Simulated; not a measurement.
**Molecular dynamics of C$_{3}$H$_{7}$BSSi (part 1 of 3)**

- system: C$_{3}$H$_{7}$BSSi
- method: RKS PBE0-D4/def2-SVP

It belongs to a series of runs on one base structure; here: dynamics from the highest image of the converged band. Figures and captions count atoms from 1; the log counts them from 0 in places.

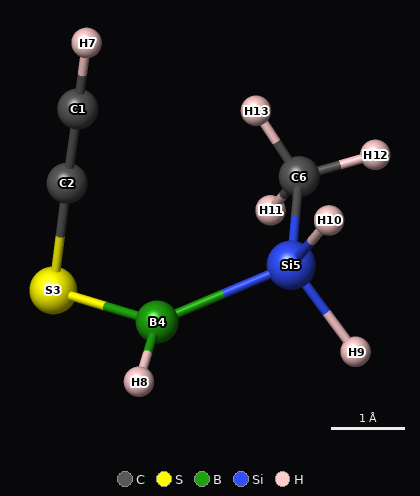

Figure 1. The input geometry (ball-and-stick view, seen at a tilt; atoms are numbered from 1 in the order of the input).

Input:
```yaml
crystal:
  periodic: [false, false, false]
  atoms:
    - { symbol: C, position_ang: [-1.601764, 0.59908, 1.848324] }
    - { symbol: C, position_ang: [-1.755021, -0.28774, 1.024304] }
    - { symbol: S, position_ang: [-1.896295, -1.584139, -0.046862] }
    - { symbol: B, position_ang: [-0.067403, -1.682255, 0.347885] }
    - { symbol: Si, position_ang: [1.216571, -0.286771, -0.344611] }
    - { symbol: C, position_ang: [0.40635, 1.10434, -1.317816] }
    - { symbol: H, position_ang: [-1.481836, 1.388533, 2.567522] }
    - { symbol: H, position_ang: [0.278604, -2.663175, 0.963563] }
    - { symbol: H, position_ang: [2.161517, -1.040573, -1.241977] }
    - { symbol: H, position_ang: [2.052012, 0.254441, 0.777316] }
    - { symbol: H, position_ang: [-0.209703, 0.690862, -2.130892] }
    - { symbol: H, position_ang: [1.16511, 1.766493, -1.761587] }
    - { symbol: H, position_ang: [-0.247842, 1.706303, -0.670369] }
basis:
  gaussian: { orbitals: def2-SVP }
hamiltonian:
  xc: pbe0
  dispersion: d4
md:
  timestep: 0.5
  n_steps: 148
  ensemble: nve
  temperature: 100.0
  initial_velocities: maxwell_boltzmann
  seed: 5738
```

Command:
```bash
dft run input.yaml --threads 2 --pin off --max-ram 3072MiB --backend cpu --events-out ev --progress --plain --runs-dir out
```

Log:
```
Engine: dft, x86_64-unknown-linux-gnu
Functional definition: PBE0
  parameter a = 0.25
  parameter kappa = 0.804
  parameter beta = 0.06672455060314922
  exchange = (1 - a)*pbe_x(kappa = kappa, mu = beta*pi^2/3) + a*exact_x
  correlation = pbe_c(beta = beta)
1388 factors; integrals over basis functions are off by at most 2.6e-4 eV
mean field evaluation 1: about -22583.5592 eV, gradient 5.4e1 eV
mean field evaluation 2: about -22576.2780 eV, gradient 7.1e1 eV
mean field evaluation 4: about -22590.9616 eV, gradient 7.5e0 eV
mean field evaluation 8: about -22591.1325 eV, gradient 5.5e-1 eV
mean field evaluation 16: about -22591.1333 eV, gradient 2.9e-5 eV
mean field -22591.13334653 eV, -830.2088376647 hartree, gradient 2.9e-5 eV, S^2 0.000000; 0 other end points of the search recorded, 0 dependent functions left out
the calculation of the forces begins
reference -22591.13337612 eV, -830.2088387522 hartree; 30, 30 occupied and 97, 97 virtual orbitals, 1388 factors
md step     0: t =     0.00 fs  T =   100.0 K  F+E_penalty+E_count = -22591.44779296 eV  E_kin = 0.142186 eV  conserved = -22591.30560696 eV  (29 SCF iters)
these checks for a lower state are left out or cut short: starts, cluster_reference, orbital_swaps, neighbouring_geometries, increment
1388 factors; integrals over basis functions are off by at most 2.5e-4 eV
mean field -22591.13053280 eV, -830.2087342622 hartree, gradient 1.2e-5 eV, S^2 0.000000; 0 other end points of the search recorded, 0 dependent functions left out
the calculation of the forces begins
reference -22591.13056241 eV, -830.2087353502 hartree; 30, 30 occupied and 97, 97 virtual orbitals, 1388 factors
md step     1: t =     0.50 fs  T =    98.1 K  F+E_penalty+E_count = -22591.44505193 eV  E_kin = 0.139480 eV  conserved = -22591.30557148 eV  (27 SCF iters)
[... from here on the SCF iterations and repeated set-up lines of each step are left out, up to the last step ...]
md step     2: t =     1.00 fs  T =    93.0 K  F+E_penalty+E_count = -22591.43761942 eV  E_kin = 0.132164 eV  conserved = -22591.30545576 eV  (28 SCF iters)
md step     3: t =     1.50 fs  T =    85.8 K  F+E_penalty+E_count = -22591.42733735 eV  E_kin = 0.122044 eV  conserved = -22591.30529365 eV  (28 SCF iters)
md step     4: t =     2.00 fs  T =    78.5 K  F+E_penalty+E_count = -22591.41675416 eV  E_kin = 0.111614 eV  conserved = -22591.30513972 eV  (27 SCF iters)
md step     5: t =     2.50 fs  T =    72.6 K  F+E_penalty+E_count = -22591.40827512 eV  E_kin = 0.103227 eV  conserved = -22591.30504845 eV  (27 SCF iters)
md step     6: t =     3.00 fs  T =    69.1 K  F+E_penalty+E_count = -22591.40332539 eV  E_kin = 0.098276 eV  conserved = -22591.30504978 eV  (27 SCF iters)
md step     7: t =     3.50 fs  T =    68.1 K  F+E_penalty+E_count = -22591.40189419 eV  E_kin = 0.096759 eV  conserved = -22591.30513477 eV  (27 SCF iters)
md step     8: t =     4.00 fs  T =    68.5 K  F+E_penalty+E_count = -22591.40266549 eV  E_kin = 0.097403 eV  conserved = -22591.30526206 eV  (27 SCF iters)
md step     9: t =     4.50 fs  T =    69.1 K  F+E_penalty+E_count = -22591.40364734 eV  E_kin = 0.098268 eV  conserved = -22591.30537942 eV  (27 SCF iters)
md step    10: t =     5.00 fs  T =    68.6 K  F+E_penalty+E_count = -22591.40298321 eV  E_kin = 0.097538 eV  conserved = -22591.30544508 eV  (28 SCF iters)
md step    11: t =     5.50 fs  T =    66.2 K  F+E_penalty+E_count = -22591.39960205 eV  E_kin = 0.094159 eV  conserved = -22591.30544269 eV  (28 SCF iters)
md step    12: t =     6.00 fs  T =    62.0 K  F+E_penalty+E_count = -22591.39349174 eV  E_kin = 0.088111 eV  conserved = -22591.30538086 eV  (28 SCF iters)
md step    13: t =     6.50 fs  T =    56.5 K  F+E_penalty+E_count = -22591.38558261 eV  E_kin = 0.080298 eV  conserved = -22591.30528463 eV  (28 SCF iters)
md step    14: t =     7.00 fs  T =    50.8 K  F+E_penalty+E_count = -22591.37736137 eV  E_kin = 0.072176 eV  conserved = -22591.30518543 eV  (28 SCF iters)
md step    15: t =     7.50 fs  T =    45.9 K  F+E_penalty+E_count = -22591.37037946 eV  E_kin = 0.065268 eV  conserved = -22591.30511106 eV  (27 SCF iters)
md step    16: t =     8.00 fs  T =    42.7 K  F+E_penalty+E_count = -22591.36580652 eV  E_kin = 0.060725 eV  conserved = -22591.30508107 eV  (27 SCF iters)
md step    17: t =     8.50 fs  T =    41.5 K  F+E_penalty+E_count = -22591.36412245 eV  E_kin = 0.059021 eV  conserved = -22591.30510141 eV  (27 SCF iters)
md step    18: t =     9.00 fs  T =    42.1 K  F+E_penalty+E_count = -22591.36500957 eV  E_kin = 0.059843 eV  conserved = -22591.30516624 eV  (27 SCF iters)
md step    19: t =     9.50 fs  T =    43.7 K  F+E_penalty+E_count = -22591.36745067 eV  E_kin = 0.062193 eV  conserved = -22591.30525758 eV  (28 SCF iters)
md step    20: t =    10.00 fs  T =    45.5 K  F+E_penalty+E_count = -22591.37002174 eV  E_kin = 0.064673 eV  conserved = -22591.30534828 eV  (27 SCF iters)
md step    21: t =    10.50 fs  T =    46.4 K  F+E_penalty+E_count = -22591.37132581 eV  E_kin = 0.065918 eV  conserved = -22591.30540753 eV  (30 SCF iters)
md step    22: t =    11.00 fs  T =    45.8 K  F+E_penalty+E_count = -22591.37047369 eV  E_kin = 0.065063 eV  conserved = -22591.30541047 eV  (27 SCF iters)
md step    23: t =    11.50 fs  T =    43.7 K  F+E_penalty+E_count = -22591.36746751 eV  E_kin = 0.062119 eV  conserved = -22591.30534820 eV  (27 SCF iters)
md step    24: t =    12.00 fs  T =    40.9 K  F+E_penalty+E_count = -22591.36332513 eV  E_kin = 0.058089 eV  conserved = -22591.30523597 eV  (27 SCF iters)
md step    25: t =    12.50 fs  T =    38.5 K  F+E_penalty+E_count = -22591.35982534 eV  E_kin = 0.054712 eV  conserved = -22591.30511309 eV  (27 SCF iters)
md step    26: t =    13.00 fs  T =    37.9 K  F+E_penalty+E_count = -22591.35888818 eV  E_kin = 0.053858 eV  conserved = -22591.30503040 eV  (27 SCF iters)
md step    27: t =    13.50 fs  T =    39.9 K  F+E_penalty+E_count = -22591.36179409 eV  E_kin = 0.056767 eV  conserved = -22591.30502714 eV  (26 SCF iters)
md step    28: t =    14.00 fs  T =    44.6 K  F+E_penalty+E_count = -22591.36858481 eV  E_kin = 0.063474 eV  conserved = -22591.30511119 eV  (27 SCF iters)
md step    29: t =    14.50 fs  T =    51.1 K  F+E_penalty+E_count = -22591.37794602 eV  E_kin = 0.072692 eV  conserved = -22591.30525372 eV  (27 SCF iters)
md step    30: t =    15.00 fs  T =    57.8 K  F+E_penalty+E_count = -22591.38764847 eV  E_kin = 0.082245 eV  conserved = -22591.30540316 eV  (27 SCF iters)
md step    31: t =    15.50 fs  T =    63.2 K  F+E_penalty+E_count = -22591.39534240 eV  E_kin = 0.089834 eV  conserved = -22591.30550815 eV  (27 SCF iters)
md step    32: t =    16.00 fs  T =    66.0 K  F+E_penalty+E_count = -22591.39935262 eV  E_kin = 0.093815 eV  conserved = -22591.30553771 eV  (27 SCF iters)
md step    33: t =    16.50 fs  T =    65.9 K  F+E_penalty+E_count = -22591.39916990 eV  E_kin = 0.093680 eV  conserved = -22591.30548973 eV  (27 SCF iters)
md step    34: t =    17.00 fs  T =    63.4 K  F+E_penalty+E_count = -22591.39551058 eV  E_kin = 0.090127 eV  conserved = -22591.30538405 eV  (27 SCF iters)
md step    35: t =    17.50 fs  T =    59.6 K  F+E_penalty+E_count = -22591.39001045 eV  E_kin = 0.084756 eV  conserved = -22591.30525422 eV  (27 SCF iters)
md step    36: t =    18.00 fs  T =    56.0 K  F+E_penalty+E_count = -22591.38470300 eV  E_kin = 0.079567 eV  conserved = -22591.30513553 eV  (27 SCF iters)
md step    37: t =    18.50 fs  T =    53.7 K  F+E_penalty+E_count = -22591.38145831 eV  E_kin = 0.076401 eV  conserved = -22591.30505748 eV  (26 SCF iters)
md step    38: t =    19.00 fs  T =    53.8 K  F+E_penalty+E_count = -22591.38151293 eV  E_kin = 0.076475 eV  conserved = -22591.30503785 eV  (26 SCF iters)
md step    39: t =    19.50 fs  T =    56.3 K  F+E_penalty+E_count = -22591.38517878 eV  E_kin = 0.080098 eV  conserved = -22591.30508120 eV  (26 SCF iters)
md step    40: t =    20.00 fs  T =    60.9 K  F+E_penalty+E_count = -22591.39177116 eV  E_kin = 0.086594 eV  conserved = -22591.30517763 eV  (27 SCF iters)
md step    41: t =    20.50 fs  T =    66.4 K  F+E_penalty+E_count = -22591.39977026 eV  E_kin = 0.094467 eV  conserved = -22591.30530376 eV  (27 SCF iters)
md step    42: t =    21.00 fs  T =    71.6 K  F+E_penalty+E_count = -22591.40719714 eV  E_kin = 0.101771 eV  conserved = -22591.30542639 eV  (27 SCF iters)
md step    43: t =    21.50 fs  T =    75.0 K  F+E_penalty+E_count = -22591.41214208 eV  E_kin = 0.106633 eV  conserved = -22591.30550946 eV  (28 SCF iters)
md step    44: t =    22.00 fs  T =    75.8 K  F+E_penalty+E_count = -22591.41332821 eV  E_kin = 0.107803 eV  conserved = -22591.30552519 eV  (30 SCF iters)
md step    45: t =    22.50 fs  T =    73.9 K  F+E_penalty+E_count = -22591.41053814 eV  E_kin = 0.105073 eV  conserved = -22591.30546554 eV  (28 SCF iters)
md step    46: t =    23.00 fs  T =    69.9 K  F+E_penalty+E_count = -22591.40472457 eV  E_kin = 0.099374 eV  conserved = -22591.30535034 eV  (28 SCF iters)
md step    47: t =    23.50 fs  T =    65.0 K  F+E_penalty+E_count = -22591.39769674 eV  E_kin = 0.092475 eV  conserved = -22591.30522164 eV  (28 SCF iters)
md step    48: t =    24.00 fs  T =    60.7 K  F+E_penalty+E_count = -22591.39145552 eV  E_kin = 0.086326 eV  conserved = -22591.30512989 eV  (27 SCF iters)
md step    49: t =    24.50 fs  T =    57.9 K  F+E_penalty+E_count = -22591.38742595 eV  E_kin = 0.082317 eV  conserved = -22591.30510874 eV  (27 SCF iters)
md step    50: t =    25.00 fs  T =    56.8 K  F+E_penalty+E_count = -22591.38594143 eV  E_kin = 0.080781 eV  conserved = -22591.30515998 eV  (27 SCF iters)
md step    51: t =    25.50 fs  T =    56.9 K  F+E_penalty+E_count = -22591.38621399 eV  E_kin = 0.080960 eV  conserved = -22591.30525413 eV  (27 SCF iters)
md step    52: t =    26.00 fs  T =    57.3 K  F+E_penalty+E_count = -22591.38678015 eV  E_kin = 0.081433 eV  conserved = -22591.30534689 eV  (27 SCF iters)
md step    53: t =    26.50 fs  T =    56.8 K  F+E_penalty+E_count = -22591.38617845 eV  E_kin = 0.080778 eV  conserved = -22591.30540053 eV  (27 SCF iters)
md step    54: t =    27.00 fs  T =    55.0 K  F+E_penalty+E_count = -22591.38354181 eV  E_kin = 0.078145 eV  conserved = -22591.30539688 eV  (27 SCF iters)
md step    55: t =    27.50 fs  T =    51.7 K  F+E_penalty+E_count = -22591.37889064 eV  E_kin = 0.073550 eV  conserved = -22591.30534060 eV  (27 SCF iters)
md step    56: t =    28.00 fs  T =    47.7 K  F+E_penalty+E_count = -22591.37307516 eV  E_kin = 0.067823 eV  conserved = -22591.30525209 eV  (25 SCF iters)
md step    57: t =    28.50 fs  T =    43.8 K  F+E_penalty+E_count = -22591.36745782 eV  E_kin = 0.062297 eV  conserved = -22591.30516045 eV  (26 SCF iters)
md step    58: t =    29.00 fs  T =    41.1 K  F+E_penalty+E_count = -22591.36346984 eV  E_kin = 0.058378 eV  conserved = -22591.30509196 eV  (26 SCF iters)
md step    59: t =    29.50 fs  T =    40.2 K  F+E_penalty+E_count = -22591.36218713 eV  E_kin = 0.057121 eV  conserved = -22591.30506603 eV  (26 SCF iters)
md step    60: t =    30.00 fs  T =    41.4 K  F+E_penalty+E_count = -22591.36401719 eV  E_kin = 0.058926 eV  conserved = -22591.30509131 eV  (25 SCF iters)
md step    61: t =    30.50 fs  T =    44.6 K  F+E_penalty+E_count = -22591.36856002 eV  E_kin = 0.063396 eV  conserved = -22591.30516392 eV  (26 SCF iters)
md step    62: t =    31.00 fs  T =    48.8 K  F+E_penalty+E_count = -22591.37467145 eV  E_kin = 0.069404 eV  conserved = -22591.30526744 eV  (27 SCF iters)
md step    63: t =    31.50 fs  T =    53.0 K  F+E_penalty+E_count = -22591.38072882 eV  E_kin = 0.075354 eV  conserved = -22591.30537456 eV  (27 SCF iters)
md step    64: t =    32.00 fs  T =    56.0 K  F+E_penalty+E_count = -22591.38506505 eV  E_kin = 0.079612 eV  conserved = -22591.30545321 eV  (27 SCF iters)
md step    65: t =    32.50 fs  T =    57.0 K  F+E_penalty+E_count = -22591.38648130 eV  E_kin = 0.081008 eV  conserved = -22591.30547371 eV  (27 SCF iters)
md step    66: t =    33.00 fs  T =    55.8 K  F+E_penalty+E_count = -22591.38470153 eV  E_kin = 0.079280 eV  conserved = -22591.30542132 eV  (27 SCF iters)
md step    67: t =    33.50 fs  T =    52.9 K  F+E_penalty+E_count = -22591.38058805 eV  E_kin = 0.075282 eV  conserved = -22591.30530582 eV  (30 SCF iters)
md step    68: t =    34.00 fs  T =    49.8 K  F+E_penalty+E_count = -22591.37597420 eV  E_kin = 0.070811 eV  conserved = -22591.30516321 eV  (26 SCF iters)
md step    69: t =    34.50 fs  T =    47.9 K  F+E_penalty+E_count = -22591.37309610 eV  E_kin = 0.068051 eV  conserved = -22591.30504497 eV  (25 SCF iters)
md step    70: t =    35.00 fs  T =    48.4 K  F+E_penalty+E_count = -22591.37379648 eV  E_kin = 0.068800 eV  conserved = -22591.30499687 eV  (25 SCF iters)
md step    71: t =    35.50 fs  T =    51.9 K  F+E_penalty+E_count = -22591.37882354 eV  E_kin = 0.073786 eV  conserved = -22591.30503781 eV  (27 SCF iters)
md step    72: t =    36.00 fs  T =    57.9 K  F+E_penalty+E_count = -22591.38754033 eV  E_kin = 0.082389 eV  conserved = -22591.30515165 eV  (27 SCF iters)
md step    73: t =    36.50 fs  T =    65.3 K  F+E_penalty+E_count = -22591.39816994 eV  E_kin = 0.092874 eV  conserved = -22591.30529607 eV  (27 SCF iters)
md step    74: t =    37.00 fs  T =    72.5 K  F+E_penalty+E_count = -22591.40844558 eV  E_kin = 0.103024 eV  conserved = -22591.30542199 eV  (28 SCF iters)
md step    75: t =    37.50 fs  T =    78.0 K  F+E_penalty+E_count = -22591.41637234 eV  E_kin = 0.110880 eV  conserved = -22591.30549262 eV  (28 SCF iters)
md step    76: t =    38.00 fs  T =    81.1 K  F+E_penalty+E_count = -22591.42080998 eV  E_kin = 0.115317 eV  conserved = -22591.30549317 eV  (28 SCF iters)
md step    77: t =    38.50 fs  T =    81.8 K  F+E_penalty+E_count = -22591.42171712 eV  E_kin = 0.116286 eV  conserved = -22591.30543155 eV  (28 SCF iters)
md step    78: t =    39.00 fs  T =    80.7 K  F+E_penalty+E_count = -22591.42004436 eV  E_kin = 0.114714 eV  conserved = -22591.30533012 eV  (28 SCF iters)
md step    79: t =    39.50 fs  T =    78.9 K  F+E_penalty+E_count = -22591.41737765 eV  E_kin = 0.112158 eV  conserved = -22591.30521953 eV  (28 SCF iters)
md step    80: t =    40.00 fs  T =    77.6 K  F+E_penalty+E_count = -22591.41545844 eV  E_kin = 0.110329 eV  conserved = -22591.30512913 eV  (28 SCF iters)
md step    81: t =    40.50 fs  T =    77.8 K  F+E_penalty+E_count = -22591.41571486 eV  E_kin = 0.110634 eV  conserved = -22591.30508133 eV  (28 SCF iters)
md step    82: t =    41.00 fs  T =    80.0 K  F+E_penalty+E_count = -22591.41890244 eV  E_kin = 0.113815 eV  conserved = -22591.30508731 eV  (28 SCF iters)
md step    83: t =    41.50 fs  T =    84.2 K  F+E_penalty+E_count = -22591.42492544 eV  E_kin = 0.119780 eV  conserved = -22591.30514494 eV  (28 SCF iters)
md step    84: t =    42.00 fs  T =    89.8 K  F+E_penalty+E_count = -22591.43287669 eV  E_kin = 0.127638 eV  conserved = -22591.30523841 eV  (28 SCF iters)
md step    85: t =    42.50 fs  T =    95.6 K  F+E_penalty+E_count = -22591.44129785 eV  E_kin = 0.135958 eV  conserved = -22591.30533949 eV  (28 SCF iters)
md step    86: t =    43.00 fs  T =   100.7 K  F+E_penalty+E_count = -22591.44861915 eV  E_kin = 0.143203 eV  conserved = -22591.30541586 eV  (28 SCF iters)
md step    87: t =    43.50 fs  T =   104.2 K  F+E_penalty+E_count = -22591.45366710 eV  E_kin = 0.148227 eV  conserved = -22591.30544041 eV  (27 SCF iters)
md step    88: t =    44.00 fs  T =   106.0 K  F+E_penalty+E_count = -22591.45608359 eV  E_kin = 0.150681 eV  conserved = -22591.30540227 eV  (27 SCF iters)
md step    89: t =    44.50 fs  T =   106.3 K  F+E_penalty+E_count = -22591.45648323 eV  E_kin = 0.151168 eV  conserved = -22591.30531498 eV  (30 SCF iters)
md step    90: t =    45.00 fs  T =   106.2 K  F+E_penalty+E_count = -22591.45623698 eV  E_kin = 0.151024 eV  conserved = -22591.30521330 eV  (27 SCF iters)
```

The PBE0-D4/def2-SVP dynamics run behind this (13 atoms in its input) needed 12 min of wall time on 2 threads of AMD EPYC 7R43 (Zen 3), with a peak memory of 0.35 GiB. The host was shared, so the time is rough. The program was a development build.
